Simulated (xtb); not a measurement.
## Run report: C2H4AlBO, energy and gradient calculation

System: C2H4AlBO.
Method: GFN2-xTB (xtb 6.7.1).

The geometry was optimised with GFN2-xTB.

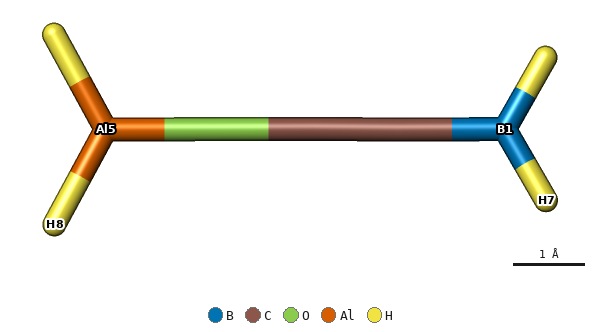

**Figure 1.** The input geometry (stick view, seen on its broad side; atoms are numbered from 1 in the order of the input). Sticks mark near contacts.

### Input (geom.xyz)
```
9

B     -2.13094     1.77248     0.47602
C     -1.00054     0.83855     0.22027
C     -0.08753     0.06872     0.02094
O      0.88880    -0.73861    -0.19876
Al     2.14908    -1.78080    -0.48023
H     -2.90661     1.52340     1.31644
H     -2.23301     2.74585    -0.16581
H      3.09946    -1.47920    -1.64126
H      2.30979    -2.99670     0.43528
```

### File xcontrol
```
$chrg 0
$spin 0
$end
```

Command:
```bash
xtb geom.xyz --input xcontrol --gfn 2 --grad --json | tee xtb.out
```

### The program's output
```
* xtb version 6.7.1
   ID    Z sym.   atoms
    1    5 B      1
    2    6 C      2, 3
    3    8 O      4
    4   13 Al     5
    5    1 H      6-9

           -------------------------------------------------
          |                Calculation Setup                |
           -------------------------------------------------

          program call               : xtb geom.xyz --input xcontrol --gfn 2 --grad --json
          coordinate file            : geom.xyz
          omp threads                :                     1

           -------------------------------------------------
          |                 G F N 2 - x T B                 |
           -------------------------------------------------

      * Hamiltonian:
        H0-scaling (s, p, d)           1.850000    2.230000    2.230000
        zeta-weighting                 0.500000
      * Dispersion:
        s8                             2.700000
        a1                             0.520000
        a2                             5.000000
        s9                             5.000000
      * Repulsion:
        kExp                           1.500000    1.000000
        rExp                           1.000000
      * Coulomb:
        alpha                          2.000000
        third order                    shell-resolved
        anisotropic                    true
        a3                             3.000000
        a5                             4.000000
        cn-shift                       1.200000
        cn-exp                         4.000000
        max-rad                        5.000000

          ...................................................
          :                      SETUP                      :
          :.................................................:
          :  # basis functions                  30          :
          :  # atomic orbitals                  29          :
          :  # shells                           15          :
          :  # electrons                        24          :
          :  max. iterations                   250          :
          :  Hamiltonian                  GFN2-xTB          :
          :  restarted?                      false          :
          :  GBSA solvation                  false          :
          :  PC potential                    false          :
          :  electronic temp.          300.0000000     K    :
          :  accuracy                    1.0000000          :
          :  -> integral cutoff          0.2500000E+02      :
          :  -> integral neglect         0.1000000E-07      :
          :  -> SCF convergence          0.1000000E-05 Eh   :
          :  -> wf. convergence          0.1000000E-03 e    :
          :  Broyden damping             0.4000000          :
          :  net charge                          0          :
          :  unpaired electrons                  0          :
          ...................................................

 iter      E             dE          RMSdq      gap      omega  full diag
   1    -12.7227228 -0.127227E+02  0.175E+01    3.41       0.0  T
   2    -12.8626154 -0.139893E+00  0.111E+01    2.57       1.0  T
   3    -12.7874754  0.751400E-01  0.431E+00    3.61       1.0  T
   4    -12.8516048 -0.641294E-01  0.246E+00    3.43       1.0  T
   5    -12.8934872 -0.418824E-01  0.843E-01    3.16       1.0  T
   6    -12.8976260 -0.413881E-02  0.289E-01    3.36       1.0  T
   7    -12.8978551 -0.229130E-03  0.124E-01    3.28       1.0  T
   8    -12.8979074 -0.523095E-04  0.512E-02    3.29       1.0  T
   9    -12.8979018  0.559121E-05  0.461E-02    3.29       1.0  T
  10    -12.8979088 -0.696217E-05  0.160E-02    3.29       2.1  T
  11    -12.8979094 -0.621980E-06  0.293E-03    3.29      11.4  T
  12    -12.8979095 -0.502646E-07  0.849E-04    3.29      39.3  T
  13    -12.8979095 -0.328445E-08  0.344E-04    3.29      96.8  T

   *** convergence criteria satisfied after 13 iterations ***

         #    Occupation            Energy/Eh            Energy/eV
      -------------------------------------------------------------
         1        2.0000           -0.7250165             -19.7287
       ...           ...                  ...                  ...
         6        2.0000           -0.5062616             -13.7761
         7        2.0000           -0.4916923             -13.3796
         8        2.0000           -0.4405167             -11.9871
         9        2.0000           -0.4385072             -11.9324
        10        2.0000           -0.4207872             -11.4502
        11        2.0000           -0.4106039             -11.1731
        12        2.0000           -0.3865241             -10.5179 (HOMO)
        13                         -0.2656903              -7.2298 (LUMO)
        14                         -0.2406155              -6.5475
        15                         -0.2007635              -5.4631
        16                         -0.1778891              -4.8406
        17                         -0.1568549              -4.2682
       ...                                ...                  ...
        29                          1.4209383              38.6657
      -------------------------------------------------------------
                  HL-Gap            0.1208338 Eh            3.2881 eV
             Fermi-level           -0.3261072 Eh           -8.8738 eV

 SCC (total)                   0 d,  0 h,  0 min,  0.005 sec
 SCC setup                      ...        0 min,  0.000 sec (  1.470%)
 Dispersion                     ...        0 min,  0.000 sec (  0.969%)
 classical contributions        ...        0 min,  0.000 sec (  0.160%)
 integral evaluation            ...        0 min,  0.001 sec ( 13.297%)
 iterations                     ...        0 min,  0.003 sec ( 59.059%)
 molecular gradient             ...        0 min,  0.001 sec ( 23.459%)
 printout                       ...        0 min,  0.000 sec (  1.352%)

         :::::::::::::::::::::::::::::::::::::::::::::::::::::
         ::                     SUMMARY                     ::
         :::::::::::::::::::::::::::::::::::::::::::::::::::::
         :: total energy             -12.697855624937 Eh    ::
         :: gradient norm              0.000689032029 Eh/a0 ::
         :: HOMO-LUMO gap              3.288054584570 eV    ::
         ::.................................................::
         :: SCC energy               -12.897920725112 Eh    ::
         :: -> isotropic ES            0.054694974695 Eh    ::
         :: -> anisotropic ES          0.011163047516 Eh    ::
         :: -> anisotropic XC         -0.005378674718 Eh    ::
         :: -> dispersion             -0.004204581306 Eh    ::
         :: repulsion energy           0.200065100175 Eh    ::
         :: add. restraining           0.000000000000 Eh    ::
         :: total charge               0.000000000000 e     ::
         :::::::::::::::::::::::::::::::::::::::::::::::::::::

           -------------------------------------------------
          |                Property Printout                |
           -------------------------------------------------

    * Orbital Energies and Occupations

         #    Occupation            Energy/Eh            Energy/eV
      -------------------------------------------------------------
         1        2.0000           -0.7250165             -19.7287
         2        2.0000           -0.6401922             -17.4205
         3        2.0000           -0.5956087             -16.2073
         4        2.0000           -0.5526321             -15.0379
         5        2.0000           -0.5524513             -15.0330
         6        2.0000           -0.5062616             -13.7761
         7        2.0000           -0.4916923             -13.3796
         8        2.0000           -0.4405167             -11.9871
         9        2.0000           -0.4385072             -11.9324
        10        2.0000           -0.4207872             -11.4502
        11        2.0000           -0.4106039             -11.1731
        12        2.0000           -0.3865241             -10.5179 (HOMO)
        13                         -0.2656903              -7.2298 (LUMO)
        14                         -0.2406155              -6.5475
        15                         -0.2007635              -5.4631
        16                         -0.1778891              -4.8406
        17                         -0.1568549              -4.2682
        18                         -0.1526993              -4.1552
        19                         -0.0991432              -2.6978
        20                         -0.0558316              -1.5193
        21                         -0.0088344              -0.2404
        22                          0.0973580               2.6492
        23                          0.3573713               9.7246
       ...                                ...                  ...
        29                          1.4209383              38.6657
      -------------------------------------------------------------
                  HL-Gap            0.1208338 Eh            3.2881 eV
             Fermi-level           -0.3261072 Eh           -8.8738 eV

     #   Z          covCN         q      C6AA      α(0)
     1   5          2.783     0.231    17.856     7.065
     2   6          1.886    -0.155    35.528     9.627
     3   6          1.863     0.128    27.991     8.546
     4   8          1.590    -0.221    17.712     5.680
     5  13          2.531     0.417    93.964    19.882
     6   1          0.939    -0.079     4.875     3.452
     7   1          0.939    -0.079     4.867     3.449
     8   1          0.884    -0.121     6.401     3.960
     9   1          0.884    -0.122     6.404     3.961

 Mol. C6AA /au·bohr⁶  :       1479.077891
 Mol. C8AA /au·bohr⁸  :      53436.201260
 Mol. α(0) /au        :         65.620460

Wiberg/Mayer (AO) data.
largest (>0.10) Wiberg bond orders for each atom

 ---------------------------------------------------------------------------
     #   Z sym  total        # sym  WBO       # sym  WBO       # sym  WBO
 ---------------------------------------------------------------------------
     1   5      3.213 --     2      1.140     7      0.966     6      0.966
                             3      0.103
     2   6      3.936 --     3      2.577     1      1.140     4      0.126
     3   6      3.901 --     2      2.577     4      1.147     1      0.103
     4   8      2.624 --     5      1.275     3      1.147     2      0.126
     5  13      3.195 --     4      1.275     8      0.904     9      0.904
     6   1      0.992 --     1      0.966
     7   1      0.992 --     1      0.966
     8   1      0.985 --     5      0.904
     9   1      0.985 --     5      0.904
 ---------------------------------------------------------------------------

Topologies differ in total number of bonds
Writing topology from bond orders to xtbtopo.mol

molecular dipole:
                 x           y           z       tot (Debye)
 q only:        0.189      -0.159      -0.042
   full:        0.390      -0.329      -0.088       1.317
molecular quadrupole (traceless):
                xx          xy          yy          xz          yz          zz
 q only:        0.382       0.196      -0.078       0.948       1.242      -0.304
  q+dip:        0.569      -1.070       0.193      -0.268       0.305      -0.762
   full:        0.622       2.183      -0.442       3.730       4.045      -0.180

           -------------------------------------------------
          | TOTAL ENERGY              -12.697855624937 Eh   |
          | GRADIENT NORM               0.000689032029 Eh/α |
          | HOMO-LUMO GAP               3.288054584570 eV   |
           -------------------------------------------------

------------------------------------------------------------------------
------------------------------------------------------------------------
 total:
 *  cpu-time:     0 d,  0 h,  0 min,  0.012 sec
 * ratio c/w:     1.000 speedup
 SCF:
 *  cpu-time:     0 d,  0 h,  0 min,  0.005 sec
 * ratio c/w:     1.000 speedup
```

### Standard error
```
normal termination of xtb
```

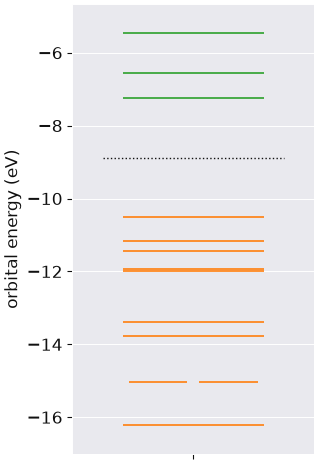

**Figure 2.** Orbital energies near the frontier; the dotted line parts filled from empty levels, and levels within 0.02 eV of each other stand side by side. Highest filled −10.52 eV, lowest empty −7.23 eV, 3.29 eV apart.

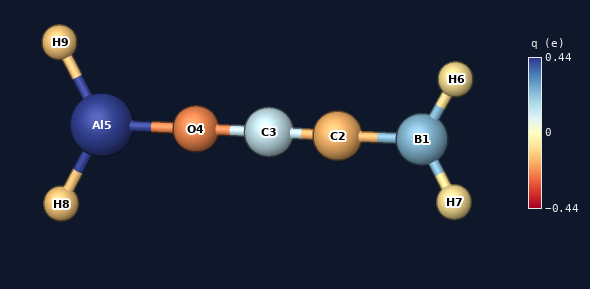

**Figure 3.** Mulliken charges, as the colour of each atom (ball-and-stick view, seen at a tilt; atoms are numbered from 1 in the order of the input). By element: B +0.23, C −0.15 to +0.13, O −0.22, Al +0.42 and H −0.12 to −0.08 e.

### Results in brief

- outcome: converged
- electrons treated: 24
- total energy: −12.697856 hartree
- dispersion energy: −0.004205 hartree
- basis functions: 30
- largest force: 0.027 eV/Å
- HOMO: −10.52 eV
- LUMO: −7.23 eV
- dipole moment: 1.32 D
- hardware: 1 thread of Arm Neoverse V1, 24 GiB of memory available, shared host
- peak memory: 0.073 GiB
